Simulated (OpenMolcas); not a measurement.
## Single-point calculation of PH

The run: single-point calculation of PH, multiplicity 3, SMILES [PH]. Method and program: CASPT2/def2-SVP (OpenMolcas 26.06).

The geometry comes from this level: PBE0-D4/def2-TZVP.

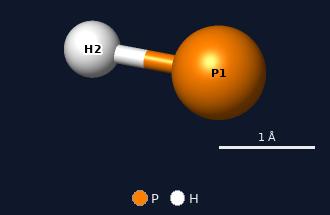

The structure as given in the input (ball-and-stick view, seen at a tilt; atoms are numbered from 1 in the order of the input). Bond lengths as drawn: H–P 1.43 Å.

Input file
```
* HP CASPT2
&gateway
coord=input.xyz
basis=def2-SVP
group=NoSym
ricd
&seward
&rasscf
fileorb=$CurrDir/step2.RasOrb
spin=3
nactel=6 0 0
inactive=5
ras2=6
orblisting=Nothing
orbappear=Compact
&caspt2
imaginary=0.2
```

File input.xyz
```
2

P      0.000000     0.000000    -0.014610
H      0.000000     0.000000     1.413680
```

Hardware: 1 thread of Arm Neoverse V2, 24 GiB of memory available, shared host.

Launch command:
```bash
export MOLCAS_MEM=1860
pymolcas step3.inp > step3.log
```

What the program printed
```
--- Start Module: gateway ---

                                              &GATEWAY

                       available to each process: 1.9 GB of memory, 1 thread

++    Symmetry information:
      ---------------------

                    Character Table for C1

                             E
                    a        1  x, y, xy, Rz, z, xz, Ry, yz, Rx, I
--

++    Basis set information:
      ----------------------

      Basis set label: P.DEF2-SVP.........

      Electronic valence basis set:
      ------------------
      Associated Effective Charge  15.000000 au
      Associated Actual Charge     15.000000 au
      Nuclear Model: Point charge

      Shell  nPrim  nBasis  Cartesian Spherical Contaminant
         s      10       4        X
         p       7       3        X
         d       1       1                 X

      Basis set label: H.DEF2-SVP.........

      Electronic valence basis set:
      ------------------
      Associated Effective Charge   1.000000 au
      Associated Actual Charge      1.000000 au
      Nuclear Model: Point charge

      Shell  nPrim  nBasis  Cartesian Spherical Contaminant
         s       4       2        X
         p       1       1        X
--

++    Molecular structure info:
      -------------------------

                    ************************************************
                    **** Cartesian Coordinates / bohr, angstrom ****
                    ************************************************

     Center  Label                x              y              z                     x              y              z
        1      P1               0.000000       0.000000      -0.027609              0.000000       0.000000      -0.014610
        2      H2               0.000000       0.000000       2.671468              0.000000       0.000000       1.413680
--

            Nuclear Potential Energy              5.55745553 au

--- Stop Module: gateway /rc=_RC_ALL_IS_WELL_ ---

--- Start Module: seward ---

                                              &SEWARD

                       available to each process: 1.9 GB of memory, 1 thread

               SEWARD will generate:
                  Multipole Moment integrals up to order  2
                  Kinetic Energy integrals
                  Nuclear Attraction integrals (point charge)
                  One-Electron Hamiltonian integrals
                  Velocity integrals
                  Orbital angular momentum around (  0.0000   0.0000   0.0574 )
                  Velocity quadrupole around (  0.0000   0.0000   0.0574 )
                  RI decomposed two-electron repulsion integrals stored Cholesky style
                   - acCD auxiliary basis
                   - CD Threshold:   1.00E-04

                   Integrals are discarded if absolute value <: 1.00E-14
                   Integral cutoff threshold is set to       <: 1.00E-16

            Nuclear Potential Energy              5.55745553 au

      Basis set specifications :
      Symmetry species         a
      Basis functions           23

--- Stop Module: seward /rc=_RC_ALL_IS_WELL_ ---

--- Start Module: rasscf ---

                                              &RASSCF

                       available to each process: 1.9 GB of memory, 1 thread

      Header of the ONEINT file:
      --------------------------

      OrdInt status: non-squared

      Cartesian coordinates in angstrom:
      -----------------------------------------------------
      No.  Label        X            Y            Z
      -----------------------------------------------------
       1   P1         0.00000000   0.00000000  -0.01461000
       2   H2         0.00000000   0.00000000   1.41368000
      -----------------------------------------------------
      Nuclear repulsion energy =    5.55745553

++    Wave function specifications:
      -----------------------------

      Number of closed shell electrons          10
      Number of electrons in active shells       6
      Max number of holes in RAS1 space          0
      Max nr of electrons in RAS3 space          0
      Number of inactive orbitals                5
      Number of active orbitals                  6
      Number of secondary orbitals              12
      Spin quantum number                      1.0
      State symmetry                             1
--

++    Orbital specifications:
      -----------------------

      Symmetry species                           1
                                                 a
      Frozen orbitals                            0
      Inactive orbitals                          5
      Active orbitals                            6
      RAS1 orbitals                              0
      RAS2 orbitals                              6
      RAS3 orbitals                              0
      Secondary orbitals                        12
      Deleted orbitals                           0
      Number of basis functions                 23
--

++    CI expansion specifications:
      ----------------------------

      Number of CSFs                           189
      Number of determinants                   225
      Number of root(s) required                 1
      Root chosen for geometry opt.              1
      CI root used                               1

      highest root included in the CI            1
      max. size of the explicit Hamiltonian    189
--

++    Optimization specifications:
      ----------------------------

      RASSCF algorithm: LK RI/DF
      Maximum number of macro iterations       200
      Maximum number of SX iterations          100
      Threshold for RASSCF energy            1.000E-08
      Threshold for max MO rotation          1.000E-01
      Threshold for max BLB element          1.000E-04
      Level shift parameter                  5.000E-01
      Make Quasi-Newton update
--

      The MO-coefficients are taken from the file:
      step2.RasOrb
      Title: RASSCF average (pseudo-natural) orbitals

      Total molecular charge    0.00

      ************************************************************************************************************************
      *                                            Wave function control section                                             *
      ************************************************************************************************************************

                                         RASSCF iterations: Energy and convergence statistics
                                         ----------------------------------------------------

          iter iter root      energy       change     param      element    value   shift minimum  type update hh:mm:ss
 Nr of preliminary CI iterations:   1
        1   1    3    1  -341.20250666    0.00E+00   9.23E-06    6  12 1 -1.93E-06   0.00   0.00    SX    NO    0:00:00
        2   1    3    1  -341.20250666   -1.47E-11   3.80E-06    6  12 1 -4.41E-07   0.00   0.00    SX    NO    0:00:00
        3   1    2    1  -341.20250666   -1.93E-12   1.56E-06    7  13 1 -1.35E-07   0.00   0.00    SX    NO    0:00:00
        4   1    2    1  -341.20250666   -5.68E-13  -6.29E-07    7  13 1 -6.32E-08   0.00   0.00    SX    NO    0:00:00
      Convergence after  4 iterations
        5   1    2    1  -341.20250666    3.41E-13  -6.29E-07    7  13 1 -2.97E-08   0.00   0.00    SX    NO    0:00:00

      ************************************************************************************************************************
                                                      Wave function printout:
                       occupation of active orbitals, and spin coupling of open shells (u,d: Spin up or down)
      ************************************************************************************************************************

      Note: transformation to natural orbitals
      has been made, which may change the order of the CSFs.

      printout of CI-coefficients larger than  0.05 for root  1
      energy=    -341.202507
      conf/sym  111111     Coeff  Weight
             1  22uu00  -0.98474 0.96971
            16  u2duu0   0.06695 0.00448
            39  u2uud0  -0.05458 0.00298
            74  20uu20   0.11205 0.01255

      Natural orbitals and occupation numbers for root  1
      sym 1:   1.982712   1.968272   1.000000   1.000000   0.040292   0.008724

      ************************************************************************************************************************
      *                                                    Final results                                                     *
      ************************************************************************************************************************

++    Final optimization conditions:
      ------------------------------

      Average CI energy                            -341.20250666
      RASSCF energy for state  1                   -341.20250666
      Super-CI energy                                -0.00000000
      RASSCF energy change                            0.00000000
      Max change in MO coefficients               1.151E-06
      Max non-diagonal density matrix element    -6.289E-07
      Maximum BLB matrix element                 -2.967E-08
      (orbital pair   7,  13 in symmetry   1)
      Norm of electronic gradient            4.715E-08
--

      Final state energy(ies):
      ------------------------

::    RASSCF root number  1 Total energy:   -341.20250666
      Von Neumann Entropy (Root   1) =  1.18281

      Mulliken population analysis for root number:  1
      -----------------------------------------------

++    Molecular charges:
      ------------------

      Mulliken charges per centre
      ---------------------------

                P1      H2
      Total   14.9601  1.0399

      N-E      0.0399 -0.0399

      Total electronic charge=   16.000000

      Total            charge=   -0.000000
--

      Expectation values of various properties for root number:  1
      -----------------------------------------------------------

++    Molecular properties:
      ---------------------

      Charge (e):
                      =   -0.0000
      Dipole Moment (debye):
      Origin of the operator (angstrom)=    0.0000    0.0000    0.0304
                   X= -2.2171E-13               Y=  2.8825E-13               Z=  6.6351E-01           Total=  6.6351E-01
      Quadrupole Moment (debye*angstrom):
      Origin of the operator (angstrom)=    0.0000    0.0000    0.0304
                  XX= -1.3985E+01              XY=  2.1663E-13              XZ= -3.1136E-13              YY= -1.3985E+01
                  YZ= -2.3991E-13              ZZ= -1.4121E+01
      In traceless form (debye*angstrom)
                  XX=  6.7710E-02              XY=  3.2494E-13              XZ= -4.6703E-13              YY=  6.7710E-02
                  YZ= -3.5987E-13              ZZ= -1.3542E-01
--

      Mulliken spin population analysis for root number:  1
      ---------------------------------------------------

++    Molecular charges:
      ------------------

      Mulliken spin population per centre
      ---------------------------

                P1      H2
      Total    2.0617 -0.0617

      Total electronic spin=    2.000000
--

      Average orbitals are written to the RASORB file
      Natural orbitals for root   1 are written to the RASORB.1 file
      Spin density orbitals for root   1 are written to the SPDORB.1 file

--- Stop Module: rasscf /rc=_RC_ALL_IS_WELL_ ---

--- Start Module: caspt2 ---

                                              &CASPT2

                       available to each process: 1.9 GB of memory, 1 thread

++    Wave function specifications:
      -----------------------------

      Number of closed shell electrons           0
      Number of electrons in active shells       6
      Max number of holes in RAS1 space          0
      Max number of electrons in RAS3 space      0
      Number of inactive orbitals                0
      Number of active orbitals                  6
      Number of secondary orbitals              12
      Spin quantum number                      1.0
      State symmetry                             1
      Number of CSFs                           189
      Number of CASSCF root(s) available         1
      CASPT2 state passed to geometry opt.       1
      A file JOBMIX will be created
      This is a CASSCF or RASSCF reference function
--

++    Orbital specifications:
      -----------------------

      Symmetry species                           1
                                                 a
      Frozen orbitals                            5
      Inactive orbitals                          0
      Active orbitals                            6
      Secondary orbitals                        12
      Deleted orbitals                           0
      Number of basis functions                 23
--

++    CASPT2 specifications:
      ----------------------

      Type of calculation                        SS-CASPT2
      Fock operator                              state-specific
      IPEA shift                                 0.25
      Real shift                                 0.00
      Imaginary shift                            0.20
      The input orbitals will be transformed to quasi-canonical
--

--------------------------------------------------------------------------------
 Estimated memory requirements:
  POLY3 :                   263366
  RHS:                      256480
  SIGMA :                   260368
  PRPCTL:                        0
 Available workspace:    232486514

++ CASPT2 computation for group   1

********************************************************************************
 Multi-State initialization phase begins for group   1
--------------------------------------------------------------------------------
********************************************************************************
 Compute H0 matrices for state    1
--------------------------------------------------------------------------------
--------------------------------------------------------------------------------
 H0 matrices have been computed.

********************************************************************************
  CASPT2 EQUATION SOLUTION
--------------------------------------------------------------------------------

  Total nr of CASPT2 parameters:
   Before reduction:        5220
   After  reduction:        4314

 Variance of |WF0>:       0.1479028003

 The contributions to the second order correlation energy in atomic units.
-----------------------------------------------------------------------------------------------------------------------------
  IT.      VJTU        VJTI        ATVX        AIVX        VJAI        BVAT        BJAT        BJAI        TOTAL       RNORM
-----------------------------------------------------------------------------------------------------------------------------
   1     0.000000    0.000000   -0.027828    0.000000    0.000000   -0.033255    0.000000    0.000000   -0.061083    0.003009
   2     0.000000    0.000000   -0.027988    0.000000    0.000000   -0.033348    0.000000    0.000000   -0.061336    0.000233
   3     0.000000    0.000000   -0.027991    0.000000    0.000000   -0.033351    0.000000    0.000000   -0.061341    0.000032
   4     0.000000    0.000000   -0.027990    0.000000    0.000000   -0.033351    0.000000    0.000000   -0.061340    0.000003
-----------------------------------------------------------------------------------------------------------------------------

  FINAL CASPT2 RESULT:

      Reference energy:        -341.2025066600
      E2 (Non-variational):      -0.0613400279
      Shift correction:          -0.0005271727
      E2 (Variational):          -0.0618672006
      Total energy:            -341.2643738606
      Residual norm:              0.0000003501
      Reference weight:           0.97317

      Contributions to the CASPT2 correlation energy
      Active & Virtual Only:         -0.0613400279
      One Inactive Excited:           0.0000000000
      Two Inactive Excited:           0.0000000000

++ Denominators, etc.
--------------------------------------------------------------------------------------------------------------
 Report on small energy denominators, large coefficients, and large energy contributions.
CASE  SYMM ACTIVE-MIX  NON-ACTIVE INDICES          DENOMINATOR     RHS VALUE       COEFFICIENT     CONTRIBUTION
ATVX     1  Mu1.0013  Se1.016                       1.73245906     -0.05235239      0.02944477     -0.00154150
ATVX     1  Mu1.0014  Se1.017                       1.73245906      0.05235239     -0.02944477     -0.00154150
ATVX     1  Mu1.0006  Se1.018                       1.45261030     -0.03840298      0.02580904     -0.00099114
ATVX     1  Mu1.0016  Se1.018                       1.75932518      0.05841447     -0.03254413     -0.00190105
ATVX     1  Mu1.0012  Se1.019                       1.66592781     -0.04694108      0.02762028     -0.00129653
ATVX     1  Mu1.0023  Se1.019                       1.96642528      0.06774608     -0.03384891     -0.00229313
BVATM    1  Mu1.0001  Se1.019 Se1.018               2.14431940      0.08093118     -0.03741663     -0.00302817
--

   (Skipping property calculation,
    use PROP keyword to activate)
--

  Total CASPT2 energies:
::    CASPT2 Root  1     Total energy:   -341.26437386

  A NEW JOBIPH FILE NAMED 'JOBMIX' IS PREPARED.
********************************************************************************
--- Stop Module: caspt2 /rc=_RC_ALL_IS_WELL_ ---

.##################.
.# Happy landing! #.
.##################.

    Timing: Wall=1.46 User=1.20 System=0.19
```

Summary

- outcome: converged
- total energy: −341.264374 hartree
- CASSCF energy: −341.202507 hartree
- basis functions: 23
- wall time: 1.6 s
- peak memory: 0.084 GiB
